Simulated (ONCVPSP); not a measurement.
## Pseudopotential generation, with input and output: Sb

Antimony (Sb, Z = 51), core [Ar] 3d10 4s2, reference valence 4p6 4d10 5s2 5p3, valence charge 21. Computed at this level: ONCV potential, revPBE, scalar-relativistic, made with ONCVPSP 4.0.1.

**Input**
```
# ATOM AND REFERENCE CONFIGURATION
# atsym  z   nc   nv     iexc    psfile
  Sb 51.00    7    4  -102130      upf
#
#   n    l    f
    1    0    2.00
    2    0    2.00
    2    1    6.00
    3    0    2.00
    3    1    6.00
    3    2   10.00
    4    0    2.00
    4    1    6.00
    4    2   10.00
    5    0    2.00
    5    1    3.00
#
# PSEUDOPOTENTIAL AND OPTIMIZATION
# lmax
    2
#
#   l,   rc,      ep,       ncon, nbas, qcut
    0    1.80    0.00    3    8    3.40
    1    1.20    0.00    4    7   14.40
    2    1.40    0.00    4    9    9.10
#
# LOCAL POTENTIAL
# lloc, lpopt,  rc(5),   dvloc0
    4    5    0.75   -1.00
#
# VANDERBILT-KLEINMAN-BYLANDER PROJECTORs
# l, nproj, debl
    0    2    2.80
    1    2    1.50
    2    2    0.40
#
# MODEL CORE CHARGE
# icmod, fcfact, rcfact
    3    5.50    1.45
#
# LOG DERIVATIVE ANALYSIS
# epsh1, epsh2, depsh
   -5.00    5.00    0.04
#
# OUTPUT GRID
# rlmax, drl
    6.00    0.01
#
# TEST CONFIGURATIONS
# ncnf
    4
# nvcnf
#   n    l    f
    4
    4    1    6.00
    4    2   10.00
    5    0    2.00
    5    1    2.00
#
    4
    4    1    6.00
    4    2   10.00
    5    0    2.00
    5    1    1.00
#
    4
    4    1    6.00
    4    2   10.00
    5    0    2.00
    5    1    0.00
#
    4
    4    1    6.00
    4    2    9.00
    5    0    2.00
    5    1    4.00
#
```

Hardware: 1 CPU thread, shared host.

Command:
```bash
oncvpsp.x < Sb.dat > Sb.out
```

**The program's output (extracts)**
```
ONCVPSP  (Optimized Norm-Conservinng Vanderbilt PSeudopotential)
scalar-relativistic version 4.0.1

#   n    l    f        energy (Ha)
    1    0    2.00    -1.1137591E+03
    2    0    2.00    -1.6948150E+02
    2    1    6.00    -1.5213504E+02
    3    0    2.00    -3.3228570E+01
    3    1    6.00    -2.7575255E+01
    3    2   10.00    -1.8955818E+01
    4    0    2.00    -5.4699348E+00
    4    1    6.00    -3.7405294E+00
    4    2   10.00    -1.2305608E+00
    5    0    2.00    -4.6915847E-01
    5    1    3.00    -1.7570706E-01

Reference configufation results
  iterations    26
  all-electron total energy (Ha)   -6.48168983D+03

Begin loop to  construct optimized pseudo wave functions
and semi-local pseudopoentials for all angular momenta

   Wellstate for l =  0  n =  7
     eigenvalue =   2.3308
     asymptotic potential =   2.8308
     half-point radius =  3.7138

Calculating optimized projector #   1

 for l=   0

    Fraction of norm inside rc  0.313908
    Optimizing pswf for qcut=   3.40 a_B^-1,  ecut=   5.79 Ha
    Residual kinetic energy error=  2.42D-03 Ha

    Energy error per electron        Cutoff
         Ha          eV             Ha
         0.01000     0.27211        4.51
         0.00100     0.02721        9.48
         0.00010     0.00272       51.19
         0.00001     0.00027       79.83

Calculating optimized projector #   2

 for l=   0

    Fraction of norm inside rc  0.104139
    Optimizing pswf for qcut=   3.40 a_B^-1,  ecut=   5.79 Ha
    Residual kinetic energy error=  3.47D-02 Ha

    Energy error per electron        Cutoff
         Ha          eV             Ha
         0.01000     0.27211        7.25
         0.00100     0.02721       16.83
         0.00010     0.00272       50.22
         0.00001     0.00027      102.03

Calculating optimized projector #   1

 for l=   1

    Fraction of norm inside rc  0.877740
    Optimizing pswf for qcut=  14.40 a_B^-1,  ecut= 103.62 Ha
    Residual kinetic energy error=  1.07D-07 Ha

    Energy error per electron        Cutoff
         Ha          eV             Ha
         0.01000     0.27211       47.90
         0.00100     0.02721       63.41
         0.00010     0.00272       75.67
         0.00001     0.00027       85.74

Calculating optimized projector #   2

 for l=   1

    Fraction of norm inside rc  0.033082
    Optimizing pswf for qcut=  14.40 a_B^-1,  ecut= 103.62 Ha
    Residual kinetic energy error=  9.78D-09 Ha

    Energy error per electron        Cutoff
         Ha          eV             Ha
         0.01000     0.27211       17.51
         0.00100     0.02721       50.41
         0.00010     0.00272       66.05
         0.00001     0.00027       78.46

WARNING wellstate: negative energy specified for n= 5 l=  2
WARNING scattering state with energy  0.25000000
WARNING will be used for the first projector

   Wellstate for l =  2  n =  5
     eigenvalue =   0.2500
     asymptotic potential =   0.7500
     half-point radius =  5.6266

Calculating optimized projector #   1

 for l=   2

    Fraction of norm inside rc  0.832794
    Optimizing pswf for qcut=   9.11 a_B^-1,  ecut=  41.48 Ha
    Residual kinetic energy error=  1.32D-04 Ha

    Energy error per electron        Cutoff
         Ha          eV             Ha
         0.01000     0.27211       30.74
         0.00100     0.02721       36.47
         0.00010     0.00272       44.35
         0.00001     0.00027      147.44

Calculating optimized projector #   2

 for l=   2

    Fraction of norm inside rc  0.033166
    Optimizing pswf for qcut=   9.11 a_B^-1,  ecut=  41.48 Ha
    Residual kinetic energy error=  2.00D-05 Ha

    Energy error per electron        Cutoff
         Ha          eV             Ha
         0.01000     0.27211       23.37
         0.00100     0.02721       31.57
         0.00010     0.00272       37.57
         0.00001     0.00027       44.34

Construct Vanderbilt / Kleinmman-Bylander projectors

B matrix Hermiticity error, ll=   0
   1   2   -2.1271E-04

  Orthonormal projector coefficients  1.5882E+01  1.6260E+00

B matrix Hermiticity error, ll=   1
   1   2    5.1303E-04

  Orthonormal projector coefficients  2.2827E+01  2.8583E+00

B matrix Hermiticity error, ll=   2
   1   2    1.4604E-04

  Orthonormal projector coefficients  9.5474E+00 -5.3512E+00

Model core correction analysis
  based on d2Exc/dn_idn_j

d2excae - all-electron derivatives

   -3.125680D-02   -2.524254D-02   -2.984056D-03   -1.412570D-03
   -2.524264D-02   -2.384781D-02   -6.343386D-03   -2.798786D-03
   -2.983927D-03   -6.342994D-03   -2.630715D-02   -2.079518D-02
   -1.412553D-03   -2.798655D-03   -2.079451D-02   -2.270620D-02

d2excps - pseudofunction derivatives with no core correction

   -3.769650D-02   -2.941030D-02   -2.754833D-03   -1.845901D-03
   -2.941052D-02   -2.705840D-02   -6.800875D-03   -3.000198D-03
   -2.754700D-03   -6.800482D-03   -2.626954D-02   -2.068856D-02
   -1.845913D-03   -3.000068D-03   -2.068793D-02   -2.274211D-02

rms 2nd derivative error    2.338870E-03

rmatch, rhocmatch    0.5535   38.0466

Teter function model core charge with specified parameters

d2excps - pseudofunction derivatives with core correction

   -3.051052D-02   -2.571515D-02   -2.721612D-03   -1.323192D-03
   -2.571518D-02   -2.517383D-02   -6.803388D-03   -2.726122D-03
   -2.721480D-03   -6.802998D-03   -2.627182D-02   -2.068294D-02
   -1.323170D-03   -2.725989D-03   -2.068231D-02   -2.270485D-02

rms 2nd derivative error    4.593370E-04

Pseudoatom total energy -189.878128

Diagnostic tests using Vanderbilt-Kleinman-Bylander pseudopotentials
  1 or more projectors used as specified by nproj input data

   l    rcore       rmatch      e in        delta e   norm test  slope test

   0   1.8092840   1.8642178  -0.4691585   0.0000486   1.0000612   0.9975945
   0   1.8092840   1.8642178   2.3308415   0.0000460   1.0010337   1.0010337

   1   1.2046033   1.2411777  -3.7405294  -0.0000098   1.0002480   1.0002676
   1   1.2046033   1.2411777  -0.1757071   0.0000158   1.0001211   1.0001030

   2   1.4073158   1.4500449  -1.2305608  -0.0000269   1.0001893   1.0002017
   2   1.4073158   1.4500449   0.2500000  -0.0000299   1.0003700   1.0003700

 Testing for bound ghosts
   n   l    E NL Schr. Eq   E Basis Diag.   E Cutoff

       0                      -17.633607     79.53  WARNING - GHOST(-)
   1   0       -0.469110       -0.464968     79.53

   2   1       -3.740539       -3.740529    154.16
   3   1       -0.175691        0.043859    154.16

   3   2       -1.230588       -1.230429    224.24

 Testing for highly-localized positive-energy ghosts
       l    <radius>/rc     E Basis Diag.   E Cutoff

       0        0.332000        2.654199     79.53  WARNING - GHOST(+)

Test configuration 0

   n   l     f        eae           eps        diff
   1   0  2.0000-1113.75911846
   2   0  2.0000 -169.48150434
   2   1  6.0000 -152.13503969
   3   0  2.0000  -33.22856990
   3   1  6.0000  -27.57525466
   3   2 10.0000  -18.95581794
   4   0  2.0000   -5.46993479
   4   1  6.0000   -3.74052935   -3.74053920   -9.85D-06
   4   2 10.0000   -1.23056079   -1.23058768   -2.69D-05
   5   0  2.0000   -0.46915847   -0.46910988    4.86D-05
   5   1  3.0000   -0.17570706   -0.17569125    1.58D-05

    Total energies and differences
      AE_ref= -6.48168983D+03  AE_tst= -6.48168983D+03  dif=  0.00D+00
      PS_ref= -1.89878128D+02  PS_tst= -1.89878128D+02  dif=  5.68D-14
      PSP excitation error= -5.68D-14

Test configuration 1

   n   l     f        eae           eps        diff
   1   0  2.0000-1114.07537749
   2   0  2.0000 -169.79629796
   2   1  6.0000 -152.45000549
   3   0  2.0000  -33.54277077
   3   1  6.0000  -27.88946814
   3   2 10.0000  -19.27001482
   4   0  2.0000   -5.78309033
   4   1  6.0000   -4.05361895   -4.05444363   -8.25D-04
   4   2 10.0000   -1.54280679   -1.54325398   -4.47D-04
   5   0  2.0000   -0.75572998   -0.75557767    1.52D-04
   5   1  2.0000   -0.43840233   -0.43839561    6.73D-06

    Total energies and differences
      AE_ref= -6.48168983D+03  AE_tst= -6.48138616D+03  dif=  3.04D-01
      PS_ref= -1.89878128D+02  PS_tst= -1.89574397D+02  dif=  3.04D-01
      PSP excitation error= -6.19D-05

Test configuration 2

   n   l     f        eae           eps        diff
   1   0  2.0000-1114.44596096
   2   0  2.0000 -170.16385874
   2   1  6.0000 -152.81789951
   3   0  2.0000  -33.90913233
   3   1  6.0000  -28.25585227
   3   2 10.0000  -19.63637085
   4   0  2.0000   -6.14715723
   4   1  6.0000   -4.41745284   -4.41938765   -1.93D-03
   4   2 10.0000   -1.90465308   -1.90565687   -1.00D-03
   5   0  2.0000   -1.07728131   -1.07695576    3.26D-04
   5   1  1.0000   -0.73433554   -0.73434105   -5.52D-06

    Total energies and differences
      AE_ref= -6.48168983D+03  AE_tst= -6.48080226D+03  dif=  8.88D-01
      PS_ref= -1.89878128D+02  PS_tst= -1.88990349D+02  dif=  8.88D-01
      PSP excitation error= -2.09D-04

Test configuration 3

   n   l     f        eae           eps        diff
   1   0  2.0000-1114.86118599
   2   0  2.0000 -170.57426149
   2   1  6.0000 -153.22881714
   3   0  2.0000  -34.31765175
   3   1  6.0000  -28.66440510
   3   2 10.0000  -20.04488180
   4   0  2.0000   -6.55193969
   4   1  6.0000   -4.82175839   -4.82500771   -3.25D-03
   4   2 10.0000   -2.30551710   -2.30715142   -1.63D-03
   5   0  2.0000   -1.42404650   -1.42340764    6.39D-04

    Total energies and differences
      AE_ref= -6.48168983D+03  AE_tst= -6.47990967D+03  dif=  1.78D+00
      PS_ref= -1.89878128D+02  PS_tst= -1.88097540D+02  dif=  1.78D+00
      PSP excitation error= -4.24D-04

Test configuration 4

   n   l     f        eae           eps        diff
   1   0  2.0000-1114.06127846
   2   0  2.0000 -169.80084309
   2   1  6.0000 -152.45350506
   3   0  2.0000  -33.53461258
   3   1  6.0000  -27.88133184
   3   2 10.0000  -19.26458519
   4   0  2.0000   -5.73165798
   4   1  6.0000   -3.99078548   -3.99212629   -1.34D-03
   4   2  9.0000   -1.44965236   -1.44929190    3.60D-04
   5   0  2.0000   -0.53822851   -0.53509101    3.14D-03
   5   1  4.0000   -0.21528678   -0.21558948   -3.03D-04

    Total energies and differences
      AE_ref= -6.48168983D+03  AE_tst= -6.48054556D+03  dif=  1.14D+00
      PS_ref= -1.89878128D+02  PS_tst= -1.88733791D+02  dif=  1.14D+00
      PSP excitation error= -6.71D-05
```

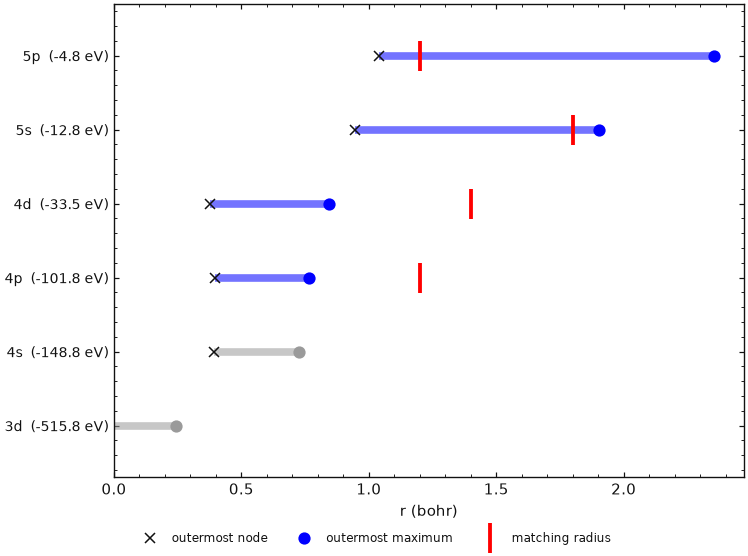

*Outer shells of the all-electron reference atom: each bar runs from the outermost node (or the nucleus) to the outermost maximum of u(r); the tick is the radius chosen for the pseudo-wave. Shells without a tick have no pseudo-wave of their own. Levels, nodes and maxima are from ld1.x, scalar-relativistic.*

- Radii against the shells: 4p: 1.20 bohr, outside the maximum; 4d: 1.40 bohr, outside the maximum; 5s: 1.80 bohr, between node and maximum; 5p: 1.20 bohr, between node and maximum.

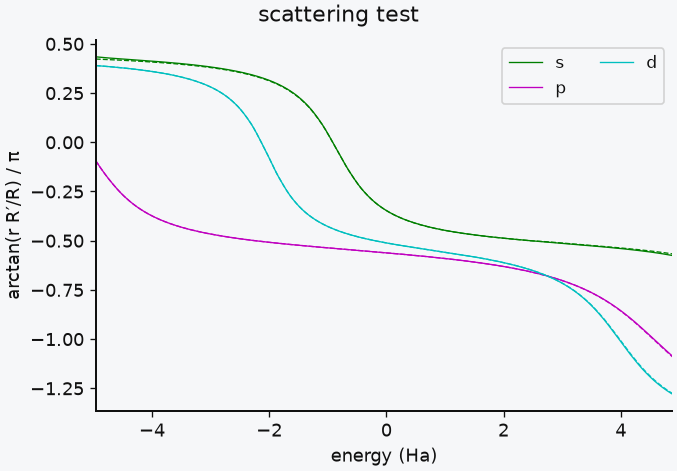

*Unwrapped phase arctan(r R′/R) in units of π against energy, all-electron (solid) and pseudo (dashed); the pseudo phase is matched to the all-electron one at the reference energy. Here R(r) is the radial function. Not drawn: f: not judged.*

- Poles, where the radial function vanishes at the test radius: s: all-electron at 2.4 Ha, pseudo at 2.4 Ha; p: all-electron at -2.3 Ha, pseudo at -2.3 Ha; d: all-electron at -0.2 Ha, pseudo at -0.2 Ha.
- Range over which the phases agree within 0.05 rad: s: over the whole range drawn; p: over the whole range drawn; d: over the whole range drawn. The potential isn't sound: its ghost test gives GHOST(-) flagged for s at -479.8 eV; GHOST(+) flagged for s at 72.2 eV.

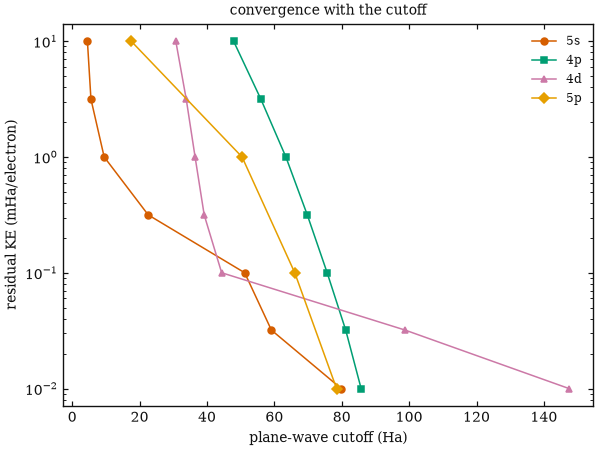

*Residual kinetic energy of the pseudo-waves (the first of each channel, and further valence shells) beyond the plane-wave cutoff, as the generator prints it.*

- Hardest wave at 1 mHa per electron: 4p, with rc = 1.20 bohr and qcut = 14.4 1/bohr. The optimisation minimises, but can't always remove, the kinetic energy above qcut²/2 = 103.7 Ha, and a larger rc would as a rule soften the wave at some cost in transferability.
- Cutoffs for the occupied states: 63 Ha for 1 mHa and 76 Ha for 0.1 mHa per electron. The first is set by 4p.
- Cutoffs for 1 mHa per electron: 4p: 63 Ha; 5p: 50 Ha; 4d: 36 Ha; 5s: 9.5 Ha.

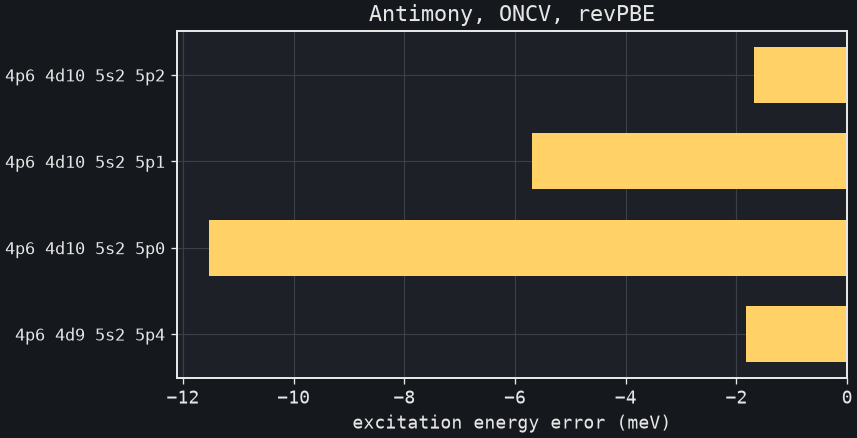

*Errors, all-electron minus pseudo, of the energies of valence configurations relative to the unpolarised reference 4p6 4d10 5s2 5p3.*

- Worst configuration: 4p6 4d10 5s2 5p0 (charge +3): the error is -12 meV on an all-electron energy of +48.44 eV relative to the reference, or 0.024 %.
- Errors in meV: 4p6 4d10 5s2 5p2: -1.7; 4p6 4d10 5s2 5p1: -5.7; 4p6 4d10 5s2 5p0: -12; 4p6 4d9 5s2 5p4: -1.8.
- Configurations within 10 meV and within 50 meV: 3 and 4 of 4.

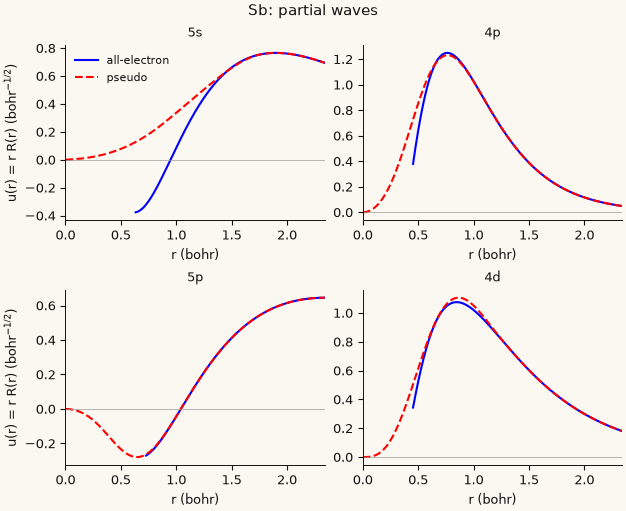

*Pseudo-waves (dashed) against the all-electron radial functions (solid). The innermost oscillations of some all-electron curves aren't drawn. Reference configuration 4p6 4d10 5s2 5p3.*

- Matching radii: 5s at 1.80 bohr; 4p at 1.20 bohr; 5p at 1.20 bohr; 4d at 1.40 bohr. The curves merge smoothly, so the plot gives these only roughly.
- Nodes of the pseudo-waves: 5s has no node; 4p has no node; 5p has a node at about 1.0 bohr; 4d has no node. A node in 5p is expected, since a lower shell of the same l is also in the valence and the two must stay orthogonal.
- Cutoffs needed: 63 Ha (loose) and 76 Ha (tight), as the cutoffs at which the residual kinetic energy of the hardest occupied pseudo-wave falls to 1 and 0.1 mHa per electron.

**Summary**

- outcome: generated, with a ghost state
- cutoffs needed: 63 Ha and 76 Ha (the cutoffs at which the residual kinetic energy of the hardest occupied pseudo-wave falls to 1 and 0.1 mHa per electron)
- ghost test: GHOST(-) flagged for s at -479.8 eV; GHOST(+) flagged for s at 72.2 eV
- largest excitation error: -12 meV (all-electron minus pseudo) for 4p6 4d10 5s2 5p0, out of 4 test configurations
- rms error of d²Exc/dni dnj: 2.34 mHa without and 0.46 mHa with the model core
- range over which the phases arctan(r R′/R) at the test radius agree within 0.05 rad (a looser test near the poles than one of phase shifts): s: over the whole range computed; p: over the whole range computed; d: over the whole range computed; f: not judged, local potential alone
- wall time: 4.2 s

**Notes**

The potential has a bound ghost state, so it can't be used as it stands. Warnings of the program, in the generation or the tests: wellstate: negative energy specified for n= 5 l= 2.
